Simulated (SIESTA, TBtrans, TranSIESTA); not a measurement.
# Green-function transport: 1 layer of Rh in Ta(100), on the host's in-plane sites, first of a series, part 3 of 4

How does the conductance change along a series of junctions, the first being 1 layer of Rh in Ta(100), on the host's in-plane sites? The current runs along the third cell vector; the first and last atoms are layers of the leads.

SIESTA 5.4.2, TranSIESTA 5.4.2 and TBtrans 5.4.2; PBE, numerical atomic orbitals (DZP), PseudoDojo norm-conserving files converted to PSML; Green functions with half-infinite leads (the session's first sound run).

So far, conductance (G₀): step 4 (transmission at zero bias, 14 atoms, case layers 1) 1.23. Also open channels of the lead: step 4 2.56.

**5. The junction at zero bias, 14 atoms, case layers 2**

This step: PBE, numerical atomic orbitals (DZP), PseudoDojo norm-conserving files converted to PSML; open system by non-equilibrium Green functions (TranSIESTA 5.4.2).

System of this step: 2 layers of Rh in Ta(100), on the host's in-plane sites. The cell holds 14 atoms: 12 Ta and 2 Rh. Cell: a = 3.320 Å, b = 3.320 Å, c = 22.469 Å, α = 90.0°, β = 90.0°, γ = 90.0°. Regions: left electrode layer, 4 atoms (4 Ta); scattering region, 6 atoms (4 Ta and 2 Rh); right electrode layer, 4 atoms (4 Ta). The structure's axis is c.

Changed here: layers 2.

DEV.fdf reads:

```
SystemLabel DEV
NumberOfAtoms 14
NumberOfSpecies 2
%block ChemicalSpeciesLabel
  1 73 Ta
  2 45 Rh
%endblock ChemicalSpeciesLabel
LatticeConstant 1.0 Ang
%block LatticeVectors
  3.320000 0.000000 0.000000
  0.000000 3.320000 0.000000
  0.000000 0.000000 22.468532
%endblock LatticeVectors
AtomicCoordinatesFormat Ang
%block AtomicCoordinatesAndAtomicSpecies
  0.000000 0.000000 0.830000 1
  1.660000 1.660000 2.490000 1
  0.000000 0.000000 4.150000 1
  1.660000 1.660000 5.810000 1
  0.000000 0.000000 7.470000 1
  1.660000 1.660000 9.130000 1
  0.000000 0.000000 10.597133 2
  1.660000 1.660000 11.871399 2
  0.000000 0.000000 13.338532 1
  1.660000 1.660000 14.998532 1
  0.000000 0.000000 16.658532 1
  1.660000 1.660000 18.318532 1
  0.000000 0.000000 19.978532 1
  1.660000 1.660000 21.638532 1
%endblock AtomicCoordinatesAndAtomicSpecies
XC.Functional GGA
XC.Authors PBE
PAO.BasisSize DZP
PAO.EnergyShift 0.01 Ry
PAO.SplitNorm 0.15
Mesh.Cutoff 300 Ry
ElectronicTemperature 300 K
Spin non-polarized
MaxSCFIterations 200
SCF.MustConverge true
SCF.DM.Tolerance 0.002
SCF.H.Tolerance 0.03 eV
TS.SCF.DM.Tolerance 0.0001
TS.SCF.H.Tolerance 2.205e-04 Ry
SCF.Mixer.Method Pulay
SCF.Mixer.Weight 0.05
SCF.Mixer.History 10
WriteMullikenPop 1
%block kgrid.MonkhorstPack
  8 0 0 0.0
  0 8 0 0.0
  0 0 3 0.0
%endblock kgrid.MonkhorstPack
%block TS.Elecs
  Left
  Right
%endblock TS.Elecs
%block TS.Elec.Left
  HS ELEC.TSHS
  DM-init bulk
  chemical-potential Left
  semi-inf-direction -A3
  electrode-position 1
  bulk true
  Eta 0.0001 eV
  Out-of-core true
  tbt.Out-of-core false
%endblock TS.Elec.Left
%block TS.Elec.Right
  HS ELEC.TSHS
  DM-init bulk
  chemical-potential Right
  semi-inf-direction +A3
  electrode-position end -1
  bulk true
  Eta 0.0001 eV
  Out-of-core true
  tbt.Out-of-core false
%endblock TS.Elec.Right
%block TS.ChemPots
  Left
  Right
%endblock TS.ChemPots
%block TS.ChemPot.Left
  mu V/2
  contour.eq
    begin
      C-Left
      T-Left
    end
%endblock TS.ChemPot.Left
%block TS.Contour.C-Left
  part circle
  from -100.0 eV + V/2 to -10 kT + V/2
  points 40
  method g-legendre
%endblock TS.Contour.C-Left
%block TS.Contour.T-Left
  part tail
  from prev to inf
  points 10
  method g-fermi
%endblock TS.Contour.T-Left
%block TS.ChemPot.Right
  mu -V/2
  contour.eq
    begin
      C-Right
      T-Right
    end
%endblock TS.ChemPot.Right
%block TS.Contour.C-Right
  part circle
  from -100.0 eV - V/2 to -10 kT - V/2
  points 40
  method g-legendre
%endblock TS.Contour.C-Right
%block TS.Contour.T-Right
  part tail
  from prev to inf
  points 10
  method g-fermi
%endblock TS.Contour.T-Right
TS.Elecs.Neglect.Principal true
TS.Contours.Eq.Pole 2.5 eV
%block TS.Contours.nEq
  neq
%endblock TS.Contours.nEq
%block TS.Contour.nEq.neq
  part line
  from -|V|/2 - 5 kT to |V|/2 + 5 kT
  delta 0.02 eV
  method mid-rule
%endblock TS.Contour.nEq.neq
Diag.ParallelOverK true
SaveElectrostaticPotential true
DM.UseSaveDM true
SolutionMethod transiesta
TS.Voltage 0 eV
TS.SCF.dQ.Converge false
TS.Contours.nEq.Eta 0.005 eV
```

Launch:

```bash
OMP_NUM_THREADS=1 mpirun -n 4 siesta DEV.fdf > s1.scf0.out
```

What it wrote:

```text
[...]
initatomlists: Number of atoms, orbitals, and projectors:     14   266   420
siesta: k-grid: Number of k-points = 110
ts: Voltage                                         =    0.0000 Volts
Attempting to read DM, EDM from TSDE file... Failed...
Attempting to read DM from file... Failed...
InitMesh: MESH = 36 x 36 x 240 = 311040
[...]
iscf     Eharris(eV)        E_KS(eV)     FreeEng(eV)     dDmax    Ef(eV) dHmax(eV)
[...]
ts-scf:   30   -32334.656043   -32334.607833   -32334.607833  0.000895 -3.670677  0.022431
[...]
ts-scf:   32   -32334.559754   -32334.589280   -32334.589280  0.000697 -3.670677  0.001377
ts-q:    84.059    49.985     1.977    49.985     1.977 -0.243E-02
ts-scf:   33   -32334.591022   -32334.590154   -32334.590154  0.000034 -3.670677  0.001193
[...]
SCF Convergence by DM+H criterion
max |DM_out - DM_in|         :     0.0000336924
max |H_out - H_in|      (eV) :     0.0011932554
     Q(TS) - Q(dev)          :    -0.0024349732
SCF cycle converged after 33 iterations
Total charge                  [Q]  :    189.99757
Excess charge                [dQ]  : -2.43497E-03
siesta:         Total =  -27631.975386
siesta:         Fermi =      -3.670677
Job completed
```

Run time: 4.5 min. Hardware: 4 MPI ranks of Arm Neoverse V1, shared host; peak memory 1 GiB.

The open region is not held to a fixed charge; it ends 0.0024 electron under neutrality, which is small. The largest force on an atom between the electrode layers and over 3 Å from them is 1.9 eV/Å, so this geometry lies well off its minimum at this level.

**6. Transmission at zero bias, 14 atoms, case layers 2**

This step: PBE, numerical atomic orbitals (DZP), PseudoDojo norm-conserving files converted to PSML; open system by non-equilibrium Green functions (TBtrans 5.4.2).

TBT.fdf reads:

```
TS.Voltage 0 eV
%block TBT.k
  16 0 0 0.0
  0 16 0 0.0
  0 0 1 0.0
%endblock TBT.k
%block TBT.Contour.line
  from -1.02 eV to 1.02 eV
  delta 0.04 eV
  method mid-rule
%endblock TBT.Contour.line
TBT.T.Bulk true
TBT.DOS.Gf true
TBT.T.Eig 0
TBT.Elecs.Eta 0.0001 eV
%include DEV.fdf
```

Launch:

```bash
OMP_NUM_THREADS=1 mpirun -n 4 tbtrans TBT.fdf > s1.tbt0.out
```

What it wrote:

```text
[set-up: chosen lines alone; mixer, timer, moment and ruler lines and repeats of a warning are left out throughout]
                           *  WELCOME TO TBtrans  *
reinit: Reading from file TBT.fdf
reinit: System Label: DEV
tbt: Number of transport k-points = 130
tbt: Electronic temperature (reference)             =  300.0000 K
tbt: No applied bias
tbt:           >> Electrodes <<
tbt: >> Left
tbt:   Chemical shift                               =    0.000000 eV
tbt:   Electronic temperature                       =  300.000000 K
[...]
tbt:   Electronic temperature                       =  300.000000 K
tbt:   Electrode self-energy imaginary Eta          =  0.1000E-03 eV
ts:              >> TBtrans contour <<
 Left principal cell is perfect!
 Right principal cell is perfect!
Region (6): [A]-device
  [ 5 -- 10 ]
  [ 1 -- 4 ]
  [ 5 -- 8 ]
  [ 11 -- 14 ]
  [ 7 -- 10 ]
Region (3): [TRI] device region
tbt: [memory] sum of electrode and sparse: 10.082 MB
tbt: Estimated file size of DEV.TBT.nc: 6.812 MB
[...]
Currents (ensure entire Fermi function window):
Left -> Right, V [V] / I [A]:  0.00000     V /  0.00000     A
Left -> Right, V [V] / P [W]:  0.00000     V /  0.00000     W
```

The job ended after 88 s (4 MPI ranks; peak memory 0.2 GiB).

One spin. Table of transmission by energy, zero at the Fermi level:

```
energy (eV)  transmission
     -1.000         0.859
     -0.880         0.867
     -0.760         0.812
     -0.640         0.782
     -0.520         0.802
     -0.480         0.949
     -0.400         0.912
     -0.280          1.02
     -0.160          1.12
     -0.120          1.16
     -0.040          1.12
      0.000          1.10
      0.040          1.04
      0.160         0.955
      0.280         0.959
      0.400         0.922
      0.520         0.806
      0.640         0.699
      0.760         0.621
      0.880         0.583
      1.000         0.481
```

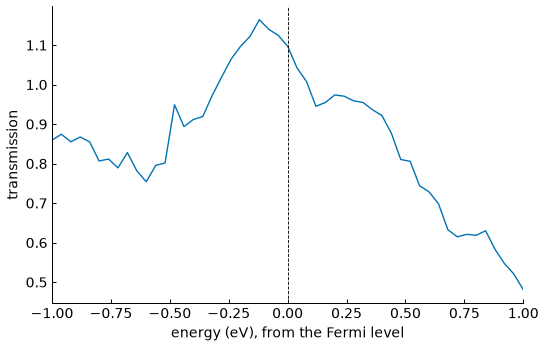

Transmission against energy.

The conductance is 1.09 G0, 11 % under that of the case layers 1. Per area that is a resistance of 0.00131 Ω µm², or 0.754 fΩ m² once the contact resistance of the lead's 2.557 channels (thermal mean) is taken off.

**7. The junction at zero bias, 16 atoms, case layers 3**

This step: PBE, numerical atomic orbitals (DZP), PseudoDojo norm-conserving files converted to PSML; open system by non-equilibrium Green functions (TranSIESTA 5.4.2).

System of this step: 3 layers of Rh in Ta(100), on the host's in-plane sites. The cell holds 16 atoms: 13 Ta and 3 Rh. Its edges and angles: a = 3.320 Å, b = 3.320 Å, c = 25.403 Å, α = 90.0°, β = 90.0°, γ = 90.0°. Regions: left electrode layer, 4 atoms (4 Ta); scattering region, 8 atoms (5 Ta and 3 Rh); right electrode layer, 4 atoms (4 Ta). The structure's axis is c.

Changed here: layers 3.

DEV.fdf: that of step 5 with these lines changed.

```diff
@@ -1,3 +1,3 @@
 SystemLabel DEV
-NumberOfAtoms 14
+NumberOfAtoms 16
 NumberOfSpecies 2
@@ -11,3 +11,3 @@
   0.000000 3.320000 0.000000
-  0.000000 0.000000 22.468532
+  0.000000 0.000000 25.402799
 %endblock LatticeVectors
@@ -23,8 +23,10 @@
   1.660000 1.660000 11.871399 2
-  0.000000 0.000000 13.338532 1
-  1.660000 1.660000 14.998532 1
-  0.000000 0.000000 16.658532 1
-  1.660000 1.660000 18.318532 1
-  0.000000 0.000000 19.978532 1
-  1.660000 1.660000 21.638532 1
+  0.000000 0.000000 13.145665 2
+  1.660000 1.660000 14.612799 1
+  0.000000 0.000000 16.272799 1
+  1.660000 1.660000 17.932799 1
+  0.000000 0.000000 19.592799 1
+  1.660000 1.660000 21.252799 1
+  0.000000 0.000000 22.912799 1
+  1.660000 1.660000 24.572799 1
 %endblock AtomicCoordinatesAndAtomicSpecies
@@ -51,3 +53,3 @@
   0 8 0 0.0
-  0 0 3 0.0
+  0 0 2 0.0
 %endblock kgrid.MonkhorstPack
```

Launch:

```bash
OMP_NUM_THREADS=1 mpirun -n 4 siesta DEV.fdf > s2.scf0.out
```

What it wrote:

```text
[...]
initatomlists: Number of atoms, orbitals, and projectors:     16   304   470
siesta: k-grid: Number of k-points = 77
ts: Voltage                                         =    0.0000 Volts
Attempting to read DM, EDM from TSDE file... Failed...
Attempting to read DM from file... Failed...
InitMesh: MESH = 36 x 36 x 270 = 349920
[...]
iscf     Eharris(eV)        E_KS(eV)     FreeEng(eV)     dDmax    Ef(eV) dHmax(eV)
[...]
ts-scf:   16   -37295.686796   -37295.685802   -37295.685802  0.000136 -3.668011  0.004616
[...]
ts-scf:   18   -37295.686168   -37295.683759   -37295.683759  0.000109 -3.668011  0.002757
ts-q:   113.999    49.985     1.990    49.985     2.024 -0.177E-02
ts-scf:   19   -37295.686228   -37295.684996   -37295.684996  0.000052 -3.668011  0.001898
[...]
SCF Convergence by DM+H criterion
max |DM_out - DM_in|         :     0.0000515826
max |H_out - H_in|      (eV) :     0.0018980085
     Q(TS) - Q(dev)          :    -0.0017706742
SCF cycle converged after 19 iterations
Total charge                  [Q]  :    219.99823
Excess charge                [dQ]  : -1.77067E-03
siesta:         Total =  -32593.070228
siesta:         Fermi =      -3.668011
Job completed
```

The job ended after 3.7 min (4 MPI ranks; peak memory 1.1 GiB).

The open region is not held to a fixed charge; it ends 0.0018 electron under neutrality, which is small. The largest force on an atom between the electrode layers and over 3 Å from them is 1.7 eV/Å, so this geometry lies well off its minimum at this level.

**8. Transmission at zero bias, 16 atoms, case layers 3**

This step: PBE, numerical atomic orbitals (DZP), PseudoDojo norm-conserving files converted to PSML; open system by non-equilibrium Green functions (TBtrans 5.4.2).

TBT.fdf is that of step 6.

Launch:

```bash
OMP_NUM_THREADS=1 mpirun -n 4 tbtrans TBT.fdf > s2.tbt0.out
```

What it wrote:

```text
[set-up: chosen lines alone; mixer, timer, moment and ruler lines and repeats of a warning are left out throughout]
                           *  WELCOME TO TBtrans  *
reinit: Reading from file TBT.fdf
reinit: System Label: DEV
tbt: Number of transport k-points = 130
tbt: Electronic temperature (reference)             =  300.0000 K
tbt: No applied bias
tbt:           >> Electrodes <<
tbt: >> Left
tbt:   Chemical shift                               =    0.000000 eV
tbt:   Electronic temperature                       =  300.000000 K
[...]
tbt:   Electronic temperature                       =  300.000000 K
tbt:   Electrode self-energy imaginary Eta          =  0.1000E-03 eV
ts:              >> TBtrans contour <<
 Left principal cell is perfect!
 Right principal cell is perfect!
Region (8): [A]-device
  [ 5 -- 12 ]
  [ 1 -- 4 ]
  [ 5 -- 9 ]
  [ 13 -- 16 ]
  [ 8 -- 12 ]
Region (3): [TRI] device region
tbt: [memory] sum of electrode and sparse: 11.082 MB
tbt: Estimated file size of DEV.TBT.nc: 7.773 MB
[...]
Currents (ensure entire Fermi function window):
Left -> Right, V [V] / I [A]:  0.00000     V /  0.00000     A
Left -> Right, V [V] / P [W]:  0.00000     V /  0.00000     W
```

Elapsed: 90 s, on 4 MPI ranks; peak memory 0.2 GiB.

One spin. The transmission by energy, zero at the Fermi level:

```
energy (eV)  transmission
     -1.000         0.769
     -0.880         0.863
     -0.760         0.790
     -0.640         0.871
     -0.520         0.812
     -0.400         0.909
     -0.280          1.16
     -0.160          1.11
     -0.040          1.06
      0.000          1.01
      0.040         0.952
      0.160         0.876
      0.280         0.707
      0.400         0.579
      0.520         0.454
      0.640         0.414
      0.760         0.405
      0.880         0.412
      1.000         0.354
```

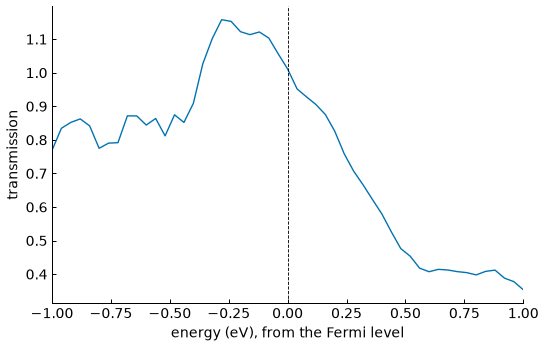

Transmission against energy.

The conductance is 1.01 G0, 18 % under that of the case layers 1. By hand: Mott's formula S = −(π²k²T/3e) d ln T/dE has the factor 7.33 µV/K × eV at 300 K; T(−0.05 eV) = 1.068 and T(+0.05 eV) = 0.9460 give a slope of -1.21 per eV and S ≈ 8.90 µV/K, against 7.78 from the full integral. Per area that is a resistance of 0.00141 Ω µm², or 0.854 fΩ m² once the contact resistance of the lead's 2.557 channels (thermal mean) is taken off.

**9. The junction at zero bias, 16 atoms, case layers 4**

This step: PBE, numerical atomic orbitals (DZP), PseudoDojo norm-conserving files converted to PSML; open system by non-equilibrium Green functions (TranSIESTA 5.4.2).

System of this step: 4 layers of Rh in Ta(100), on the host's in-plane sites. The cell holds 16 atoms: 12 Ta and 4 Rh. Cell: a = 3.320 Å, b = 3.320 Å, c = 25.017 Å, α = 90.0°, β = 90.0°, γ = 90.0°. Regions: left electrode layer, 4 atoms (4 Ta); scattering region, 8 atoms (4 Ta and 4 Rh); right electrode layer, 4 atoms (4 Ta). The structure's axis is c.

Changed here: layers 4.

DEV.fdf: that of step 7 with these lines changed.

```diff
@@ -11,3 +11,3 @@
   0.000000 3.320000 0.000000
-  0.000000 0.000000 25.402799
+  0.000000 0.000000 25.017065
 %endblock LatticeVectors
@@ -24,9 +24,9 @@
   0.000000 0.000000 13.145665 2
-  1.660000 1.660000 14.612799 1
-  0.000000 0.000000 16.272799 1
-  1.660000 1.660000 17.932799 1
-  0.000000 0.000000 19.592799 1
-  1.660000 1.660000 21.252799 1
-  0.000000 0.000000 22.912799 1
-  1.660000 1.660000 24.572799 1
+  1.660000 1.660000 14.419932 2
+  0.000000 0.000000 15.887065 1
+  1.660000 1.660000 17.547065 1
+  0.000000 0.000000 19.207065 1
+  1.660000 1.660000 20.867065 1
+  0.000000 0.000000 22.527065 1
+  1.660000 1.660000 24.187065 1
 %endblock AtomicCoordinatesAndAtomicSpecies
```

Launch:

```bash
OMP_NUM_THREADS=1 mpirun -n 4 siesta DEV.fdf > s3.scf0.out
```

What it wrote:

```text
[...]
initatomlists: Number of atoms, orbitals, and projectors:     16   304   456
siesta: k-grid: Number of k-points = 77
ts: Voltage                                         =    0.0000 Volts
Attempting to read DM, EDM from TSDE file... Failed...
Attempting to read DM from file... Failed...
InitMesh: MESH = 36 x 36 x 270 = 349920
[...]
iscf     Eharris(eV)        E_KS(eV)     FreeEng(eV)     dDmax    Ef(eV) dHmax(eV)
[...]
ts-scf:   14   -38714.709713   -38714.800134   -38714.800134  0.001415 -3.673855  0.009483
[...]
ts-scf:   16   -38714.806736   -38714.808114   -38714.808114  0.000161 -3.673855  0.002945
ts-q:   118.019    49.985     1.997    49.985     1.997 -0.250E-02
ts-scf:   17   -38714.817268   -38714.812678   -38714.812678  0.000039 -3.673855  0.001225
[...]
SCF Convergence by DM+H criterion
max |DM_out - DM_in|         :     0.0000391217
max |H_out - H_in|      (eV) :     0.0012253030
     Q(TS) - Q(dev)          :    -0.0024982764
SCF cycle converged after 17 iterations
Total charge                  [Q]  :    223.99750
Excess charge                [dQ]  : -2.49828E-03
siesta:         Total =  -34012.197910
siesta:         Fermi =      -3.673855
Job completed
```

Wall time 3.6 min (4 MPI ranks); peak memory 1.1 GiB.

The open region is not held to a fixed charge; it ends 0.0025 electron under neutrality, which is small. The largest force on an atom between the electrode layers and over 3 Å from them is 2.0 eV/Å, so this geometry lies well off its minimum at this level.

**10. Transmission at zero bias, 16 atoms, case layers 4**

This step: PBE, numerical atomic orbitals (DZP), PseudoDojo norm-conserving files converted to PSML; open system by non-equilibrium Green functions (TBtrans 5.4.2).

TBT.fdf is that of step 8.

Launch:

```bash
OMP_NUM_THREADS=1 mpirun -n 4 tbtrans TBT.fdf > s3.tbt0.out
```

What it wrote:

```text
[set-up: chosen lines alone; mixer, timer, moment and ruler lines and repeats of a warning are left out throughout]
                           *  WELCOME TO TBtrans  *
reinit: Reading from file TBT.fdf
reinit: System Label: DEV
tbt: Number of transport k-points = 130
tbt: Electronic temperature (reference)             =  300.0000 K
tbt: No applied bias
tbt:           >> Electrodes <<
tbt: >> Left
tbt:   Chemical shift                               =    0.000000 eV
tbt:   Electronic temperature                       =  300.000000 K
[...]
tbt:   Electronic temperature                       =  300.000000 K
tbt:   Electrode self-energy imaginary Eta          =  0.1000E-03 eV
ts:              >> TBtrans contour <<
 Left principal cell is perfect!
 Right principal cell is perfect!
Region (8): [A]-device
  [ 5 -- 12 ]
  [ 1 -- 4 ]
  [ 5 -- 9 ]
  [ 13 -- 16 ]
  [ 8 -- 12 ]
Region (3): [TRI] device region
tbt: [memory] sum of electrode and sparse: 10.882 MB
tbt: Estimated file size of DEV.TBT.nc: 7.773 MB
[...]
Currents (ensure entire Fermi function window):
Left -> Right, V [V] / I [A]:  0.00000     V /  0.00000     A
Left -> Right, V [V] / P [W]:  0.00000     V /  0.00000     W
```

It took 90 s on 4 MPI ranks; peak memory 0.2 GiB.

One spin. The transmission by energy, zero at the Fermi level:

```
energy (eV)  transmission
     -1.000         0.703
     -0.960         0.735
     -0.880         0.681
     -0.760         0.614
     -0.640         0.649
     -0.520         0.707
     -0.400         0.694
     -0.280         0.810
     -0.160         0.909
     -0.040         0.967
      0.000         0.940
      0.040         0.966
      0.160         0.794
      0.280         0.736
      0.400         0.693
      0.520         0.518
      0.640         0.470
      0.760         0.477
      0.800         0.502
      0.880         0.384
      1.000         0.248
```

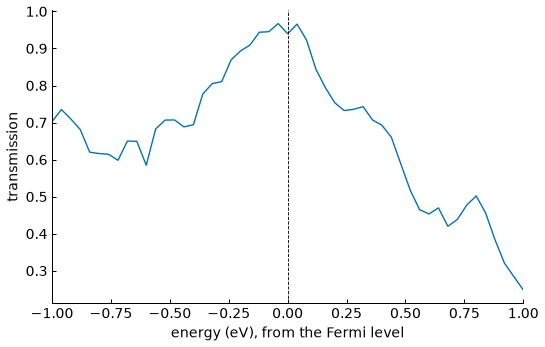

Transmission, plotted against energy.

The conductance is 0.949 G0, 23 % under that of the case layers 1. Per area that is a resistance of 0.00150 Ω µm², or 0.944 fΩ m² once the contact resistance of the lead's 2.557 channels (thermal mean) is taken off.

(Continued in part 4 of 4.)

[Logs are printed without paths, hosts, clocks, repeated set-up lines and the standing remarks that a program may print on its own settings, such as how far it seeks lower states.]

[Hosts, paths, dates, database ids (printed as entryN), source tags and the programs' standing remarks are cut or masked in the printed files.]

[The hand estimate by Mott's formula is printed only where it lies within 25 % of the full integral.]
